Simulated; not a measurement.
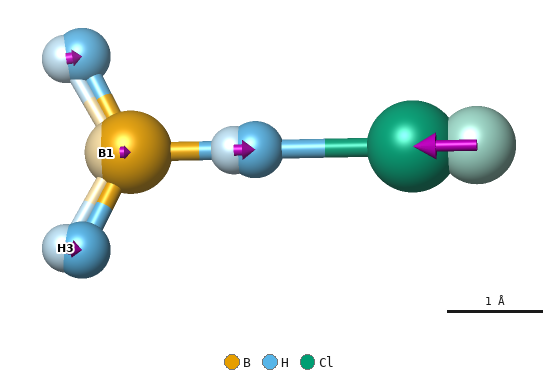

A relaxation of BH$_{3}$Cl (multiplicity 2). The starting structure is drawn faded, the final one solid; purple arrows show the displacements, at their true length. The two geometries are superimposed by the best rigid fit.

Style: ball-and-stick. Shown at a tilt.

The run was meant to prepare an end point of a later path (reaction) calculation, from a guessed geometry; whether the relaxed structure still is that end point isn't judged here.

All numbers below come from UKS r2SCAN-D4/cc-pVDZ. Set-up: collinear spin; force threshold 0.03 eV/Å; at most 50 steps.

Question: Which element moves most?

Answer: Chlorine: up to 0.68 Å, against 0.23 Å for hydrogen.

Question: What happened in the run?

Answer: After 6 geometry steps the energy has fallen by 0.248 eV. The largest force component goes from 0.54 to 0.029 eV/Å. The Cl atom moves most after the best rigid fit: 0.68 Å. Largest moves by element: Cl 0.68 Å, H 0.23 Å, B 0.11 Å. Near-neighbour distances that change, for instance: Cl–H 2.563 → 1.660 Å, B–H 1.202 → 1.314 Å, B–H 1.202 → 1.198 Å. New bonds form, among them: Cl–H (2.56 → 1.66 Å). Among the angles between lasting bonds that change: H–B–H 123.5° → 129.3°, H–B–H 118.2° → 115.3°. The run took 14 s on 1 thread of AMD EPYC 9R45 96-Core Processor (Zen 5), on a shared host, peak memory 0.16 GiB.

Limits of the set-up: the start holds two separate molecules, 2.6 Å apart at their closest, whose relative position is a soft coordinate.
